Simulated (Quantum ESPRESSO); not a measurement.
# GeBr₂: infrared lines

GeBr₂ in the trigonal space group P3̄m1, a = 3.916 Å and c = 6.113 Å. The modes were computed with LDA in Quantum ESPRESSO (a plane-wave cutoff of 1061 eV and 9 × 9 × 4 k-points), at the computed lattice constants. Each line is drawn with a width of 4 cm⁻¹, chosen for the plot; the lines are those of transverse modes, and the longitudinal ones of polar modes lie higher.

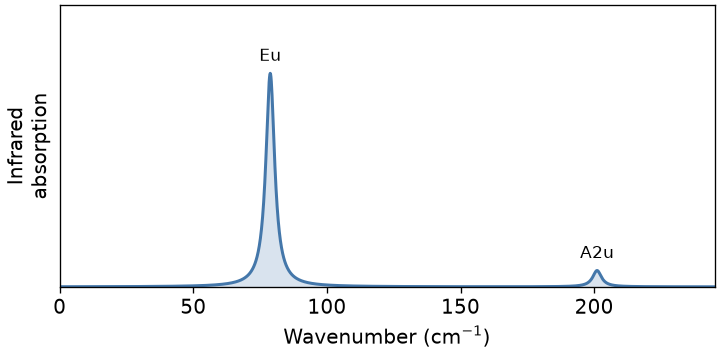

Of the 9 modes at the zone centre three are acoustic. The other 6 lie at four frequencies. The strongest infrared line is the Eu one at 78.8 cm⁻¹.

This is a hypothetical crystal: its structure was drawn up for calculations, not measured.

Wall times in the study that this comes from, which may hold more runs than are used here (LDA, GeBr2, 3 atoms, k-mesh 9×9×4, cutoff 78 Ry), on shared hosts:

| program | run | hardware | wall time |
| --- | --- | --- | --- |
| Quantum ESPRESSO's pw.x | SCF | 4 MPI ranks of Arm Neoverse V2 | 24 s |
| Quantum ESPRESSO's ph.x | phonons by linear response | 4 MPI ranks of Arm Neoverse V2 | 11 min |
| Quantum ESPRESSO's dynmat.x | zone-centre modes, IR and Raman | 1 thread of Arm Neoverse V2 | 0.47 s |

Each time is that of one step. Some steps read the files of earlier runs, which need not all be listed here.

[This study's Quantum ESPRESSO runs used version 7.5.]
